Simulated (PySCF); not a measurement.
**Excited-state calculation, with input and output: C5H8O2Si**

- system: C5H8O2Si
- method: TDDFT HF/def2-SVPD, vertical, gas phase, core orbitals frozen in the response (PySCF 2.14.0)

Some settings of this run were made unusual or wrong on purpose. The geometry comes from this level: GFN2-xTB.

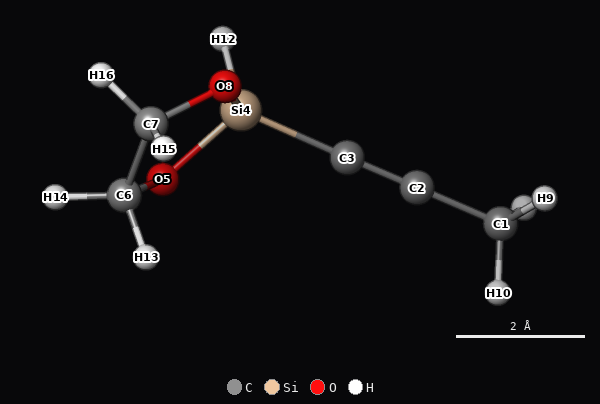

*The input geometry (ball-and-stick view, seen at a tilt; atoms are numbered from 1 in the order of the input).*

Input file:
```
{"job": {"kind": "uv", "xc": "HF", "basis": "def2-SVPD", "nstates": 6, "ntriplets": 0, "tda": false, "scf": {"diis": false, "max_cycle": 92}}, "charge": 0, "multiplicity": 1}
C      3.745516    -0.551698     0.355853
C      2.404291    -0.088004     0.085866
C      1.283210     0.294911    -0.133055
Si    -0.410755     0.910540    -0.511362
O     -1.399177    -0.234708    -1.158768
C     -2.386729    -0.638813    -0.258863
C     -2.459899     0.410720     0.871178
O     -1.255788     1.115187     0.885175
H      4.076642    -0.185587     1.327372
H      3.769500    -1.641105     0.358323
H      4.425049    -0.184946    -0.412925
H     -0.457119     2.089922    -1.359924
H     -2.116878    -1.620512     0.146271
H     -3.338673    -0.721889    -0.789788
H     -2.607248    -0.059609     1.846602
H     -3.279541     1.114535     0.688405
```

The first line tells a small driver script what to run in PySCF; the rest is the geometry in Å.

Run on 1 CPU thread, shared host.

Launch command:
```bash
OMP_NUM_THREADS=1 python <driver script> task.json out
```

The program's output:
```
final grid: 133360 points
cycle   1  E = -632.1906731253  dE =  1.819e+00  |g| = 7.913e-01  |ddm| = 7.927e+00
cycle   2  E = -632.3122626771  dE = -1.216e-01  |g| = 4.463e-01  |ddm| = 2.637e+00
cycle   3  E = -632.3362861593  dE = -2.402e-02  |g| = 3.012e-01  |ddm| = 1.486e+00
cycle   4  E = -632.3449432510  dE = -8.657e-03  |g| = 2.088e-01  |ddm| = 8.737e-01
cycle   5  E = -632.3489217529  dE = -3.979e-03  |g| = 1.494e-01  |ddm| = 6.473e-01
cycle   6  E = -632.3508234631  dE = -1.902e-03  |g| = 1.097e-01  |ddm| = 4.573e-01
cycle   7  E = -632.3518102273  dE = -9.868e-04  |g| = 8.291e-02  |ddm| = 3.586e-01
cycle   8  E = -632.3523382804  dE = -5.281e-04  |g| = 6.481e-02  |ddm| = 2.800e-01
cycle   9  E = -632.3526451869  dE = -3.069e-04  |g| = 5.202e-02  |ddm| = 2.298e-01
cycle  10  E = -632.3528312641  dE = -1.861e-04  |g| = 4.288e-02  |ddm| = 1.905e-01
[... 41 cycles left out ...]
cycle  52  E = -632.3532581321  dE = -9.300e-10  |g| = 1.087e-04  |ddm| = 4.972e-04
cycle  53  E = -632.3532581329  dE = -7.039e-10  |g| = 9.447e-05  |ddm| = 4.323e-04
cycle  54  E = -632.3532581334  dE = -5.291e-10  |g| = 8.213e-05  |ddm| = 3.758e-04
cycle  55  E = -632.3532581338  dE = -4.029e-10  |g| = 7.139e-05  |ddm| = 3.267e-04
cycle  56  E = -632.3532581341  dE = -3.038e-10  |g| = 6.206e-05  |ddm| = 2.840e-04
cycle  57  E = -632.3532581343  dE = -2.278e-10  |g| = 5.395e-05  |ddm| = 2.469e-04
cycle  58  E = -632.3532581345  dE = -1.726e-10  |g| = 4.690e-05  |ddm| = 2.146e-04
cycle  59  E = -632.3532581346  dE = -1.337e-10  |g| = 4.078e-05  |ddm| = 1.866e-04
cycle  60  E = -632.3532581347  dE = -9.527e-11  |g| = 3.545e-05  |ddm| = 1.622e-04
cycle  61  E = -632.3532581348  dE = -7.913e-11  |g| = 3.081e-05  |ddm| = 1.410e-04
converged SCF energy = -632.3532581348

Static polarisability (au): isotropic 79.969, principal 63.790 69.120 106.996

Singlet excitations
state   eV       nm        f      main configurations
  1   5.6779    218.4   0.00000   H->L+2 0.27, H-1->L+5 0.09, H-1->L+2 0.09
  2   6.1657    201.1   0.00067   H-1->L+2 0.28, H->L+5 0.17
  3   6.1819    200.6   0.00023   H-1->L+5 0.23, H->L+2 0.19, H-1->L+6 0.09
  4   8.1348    152.4   0.02765   H->L 0.69, H->L+1 0.08
  5   8.1694    151.8   0.03230   H-1->L 0.69, H-1->L+1 0.08
  6   9.0891    136.4   0.01983   H-3->L+2 0.31, H-2->L+1 0.20, H-2->L 0.20
```

Outcome:

```csv
quantity,value
outcome,converged
total energy,−632.353258 hartree
HOMO,−10.64 eV
LUMO,2.39 eV
dipole moment,1.42 D
mean polarisability,79.97 a.u.
lowest excitation,5.68 eV
wall time,31 s
peak memory,0.97 GiB
```

Diagnosis:

Some settings of this run were drawn to be unusual or wrong. It converged; results that depend on the unusual settings are not reference values.

Hardware: one thread of Arm Neoverse V2. The machine was shared with other jobs.
